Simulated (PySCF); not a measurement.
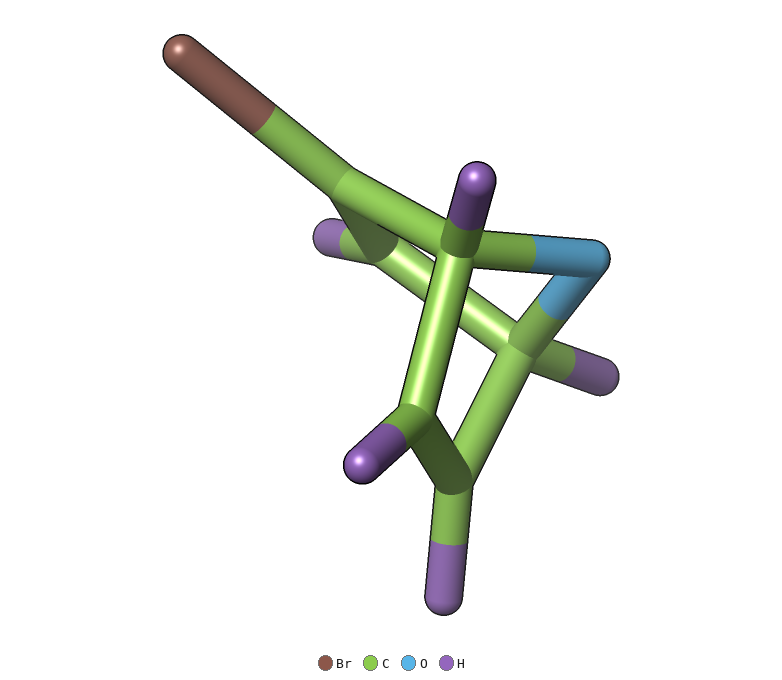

The computed structure is the end point of a GFN2-xTB optimisation. No frequency run is at hand to confirm it as a minimum. Properties computed with B3LYP/pcJ-1 (pcSseg-1 on Br), gas phase (PySCF 2.14.0).

Question: What is the HOMO energy (Kohn–Sham orbital)?

Answer: −6.31 eV.

Question: Give the dipole moment at this level.

Answer: 1.75 D.

Question: What is the LUMO energy (Kohn–Sham orbital)?

Answer: −1.22 eV.

The geometry is semi-empirical. Around Br such bond lengths and angles can be off by a tenth of an ångström or more and by several degrees, and values that hang on the shape move with them.

The PySCF run behind this (13 atoms in its input) needed 1.8 min (wall time) on one thread (processor not recorded).
